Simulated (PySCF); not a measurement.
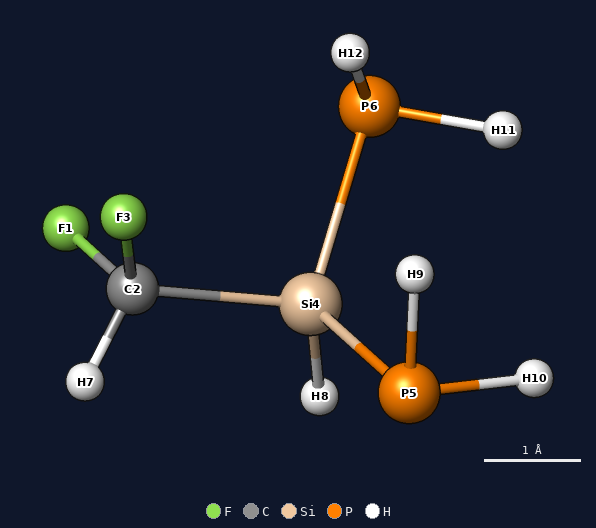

**Figure 1.** The structure (ball-and-stick view, seen at a tilt; atoms are numbered from 1 in the order of the input).

# CH$_{6}$F$_{2}$P$_{2}$Si: one change and its effect

System: CH$_{6}$F$_{2}$P$_{2}$Si, SMILES FC(F)[SiH](P)P.
Method of run 1: GIAO PBE0/6-31G* NMR shielding, non-relativistic, gas phase (PySCF 2.14.0).

The geometry comes from this level: PBE0-D3(BJ)/def2-SVP. Text and figures count atoms from 1; the logs count them from 0 in places.

### Input file, run 1
```
{"job": {"kind": "nmr", "xc": "PBE0", "basis": "6-31G*", "pop": true}, "charge": 0, "multiplicity": 1}
F      2.468019    -0.337861     0.988472
C      1.659902     0.553112     0.361129
F      1.136098     1.384106     1.306344
Si     0.216498    -0.362723    -0.531596
P     -1.106418     1.267802    -1.380471
P     -0.622591    -1.800667     0.999081
H      2.285942     1.167271    -0.313130
H      0.797280    -1.131441    -1.673363
H     -1.740955     1.525261    -0.127303
H     -2.109333     0.345293    -1.811650
H     -1.883182    -1.905920     0.332161
H     -1.058117    -0.731117     1.842147
```

The first line tells a small driver script what to run in PySCF; the rest is the geometry in Å.

Command:
```bash
OMP_NUM_THREADS=1 python <driver script> task.json out
```

Hardware: 1 CPU thread, shared host.

### Output (run 1)
```
coarse grid: 11856 points
cycle   1  E = -1212.8762131606  dE =  3.836e-01  |g| = 6.504e-01  |ddm| = 3.151e+00
cycle   2  E = -1212.8011636171  dE =  7.505e-02  |g| = 9.518e-01  |ddm| = 1.149e+00
cycle   3  E = -1212.9527581025  dE = -1.516e-01  |g| = 4.152e-02  |ddm| = 6.702e-01
cycle   4  E = -1212.9532027484  dE = -4.446e-04  |g| = 1.678e-02  |ddm| = 7.997e-02
cycle   5  E = -1212.9533003567  dE = -9.761e-05  |g| = 3.116e-03  |ddm| = 2.810e-02
cycle   6  E = -1212.9533026188  dE = -2.262e-06  |g| = 1.030e-03  |ddm| = 4.857e-03
final grid: 102432 points
cycle   7  E = -1212.9083439749  dE = -1.809e-05  |g| = 7.490e-03  |ddm| = 2.323e-02
cycle   8  E = -1212.9083360175  dE =  7.957e-06  |g| = 1.026e-02  |ddm| = 1.477e-02
cycle   9  E = -1212.9083567148  dE = -2.070e-05  |g| = 7.417e-04  |ddm| = 7.461e-03
cycle  10  E = -1212.9083568733  dE = -1.585e-07  |g| = 1.172e-04  |ddm| = 1.135e-03
cycle  11  E = -1212.9083568758  dE = -2.498e-09  |g| = 3.899e-05  |ddm| = 1.422e-04
cycle  12  E = -1212.9083568762  dE = -3.670e-10  |g| = 1.115e-05  |ddm| = 5.599e-05
converged SCF energy = -1212.9083568762

GIAO shielding tensors (ppm)
atom      isotropic    diamagn.    paramagn.     s11        s22        s33       span
  0 F      330.782     470.770    -139.988    214.277    333.070    444.998    230.721
  1 C       78.090     243.062    -164.972     57.765     82.745     93.761     35.996
  2 F      335.583     472.956    -137.373    217.265    330.058    459.426    242.161
  3 Si     407.478     881.678    -474.200    357.974    429.255    435.206     77.232
  4 P      584.859     966.988    -382.129    544.819    584.557    625.201     80.382
  5 P      593.845     966.739    -372.894    554.562    588.082    638.892     84.330
  6 H       25.526      26.690      -1.163     22.949     24.938     28.692      5.743
  7 H       27.202      29.026      -1.824     23.920     25.385     32.300      8.380
  8 H       30.015      30.631      -0.617     25.623     28.349     36.071     10.448
  9 H       30.198      30.140       0.058     25.960     27.462     37.172     11.212
 10 H       30.303      30.172       0.131     25.827     27.931     37.152     11.326
 11 H       29.876      30.444      -0.568     25.569     28.119     35.941     10.372
```

For run 2 the input was changed thus:
```diff
-"basis": "6-31G*"
+"basis": "def2-SVP"
```

Predict how the results change.

The total energy of run 2 is 262.9 kcal/mol higher, which measures the change of settings and not a stability. The LUMO goes from −0.31 to −0.21 eV. The dipole moment goes from 1.74 to 1.89 D. Of all shieldings, the largest change is that of P5, by +24.1 ppm. The number of SCF iterations is the same. The basis functions go from 108 to 126.

### Output (run 2)
```
coarse grid: 11856 points
cycle   1  E = -1212.2750158900  dE =  3.275e-01  |g| = 6.433e-01  |ddm| = 3.284e+00
cycle   2  E = -1212.2002766391  dE =  7.474e-02  |g| = 9.343e-01  |ddm| = 1.125e+00
cycle   3  E = -1212.3486530874  dE = -1.484e-01  |g| = 3.914e-02  |ddm| = 6.723e-01
cycle   4  E = -1212.3489882224  dE = -3.351e-04  |g| = 1.516e-02  |ddm| = 6.772e-02
cycle   5  E = -1212.3490688178  dE = -8.060e-05  |g| = 3.243e-03  |ddm| = 2.745e-02
cycle   6  E = -1212.3490716455  dE = -2.828e-06  |g| = 8.358e-04  |ddm| = 4.897e-03
final grid: 102432 points
cycle   7  E = -1212.4893232441  dE = -1.974e-05  |g| = 6.255e-03  |ddm| = 2.739e-02
cycle   8  E = -1212.4893176641  dE =  5.580e-06  |g| = 8.480e-03  |ddm| = 1.348e-02
cycle   9  E = -1212.4893321785  dE = -1.451e-05  |g| = 6.436e-04  |ddm| = 6.791e-03
cycle  10  E = -1212.4893322820  dE = -1.035e-07  |g| = 1.222e-04  |ddm| = 1.080e-03
cycle  11  E = -1212.4893322850  dE = -2.983e-09  |g| = 3.259e-05  |ddm| = 1.455e-04
cycle  12  E = -1212.4893322853  dE = -2.551e-10  |g| = 1.040e-05  |ddm| = 5.229e-05
converged SCF energy = -1212.4893322853

GIAO shielding tensors (ppm)
atom      isotropic    diamagn.    paramagn.     s11        s22        s33       span
  0 F      335.602     470.727    -135.125    227.305    325.046    454.456    227.151
  1 C       76.190     246.819    -170.629     54.613     80.271     93.686     39.074
  2 F      341.652     473.316    -131.664    227.444    324.087    473.425    245.981
  3 Si     417.635     882.889    -465.255    361.861    441.389    449.654     87.793
  4 P      608.976     965.402    -356.426    567.058    618.379    641.492     74.434
  5 P      616.944     965.121    -348.177    577.021    620.229    653.583     76.562
  6 H       25.493      28.423      -2.930     23.073     25.016     28.390      5.316
  7 H       26.728      29.473      -2.745     23.508     24.860     31.817      8.309
  8 H       29.642      30.528      -0.886     25.247     27.941     35.737     10.489
  9 H       29.770      29.848      -0.077     25.437     27.061     36.813     11.376
 10 H       29.940      30.004      -0.064     25.276     27.598     36.946     11.669
 11 H       29.492      30.418      -0.927     25.180     27.808     35.487     10.307
```

### The two runs side by side

```tsv
quantity	run 1	run 2
outcome	converged	converged
total energy (hartree)	−1212.908357	−1212.489332
HOMO (eV)	−7.20	−7.25
LUMO (eV)	−0.31	−0.21
dipole moment (D)	1.74	1.89
shielding of F1 (ppm)	330.8	335.6
shielding of C2 (ppm)	78.1	76.2
shielding of F3 (ppm)	335.6	341.7
shielding of Si4 (ppm)	407.5	417.6
shielding of P5 (ppm)	584.9	609.0
shielding of P6 (ppm)	593.8	616.9
shielding of H8 (ppm)	27.2	26.7
SCF iterations	12	12
basis functions	108	126
wall time (shared host)	11 s	12 s
```

Hardware used for the timed runs behind this: one thread of Arm Neoverse V2. The machines were shared with other jobs.
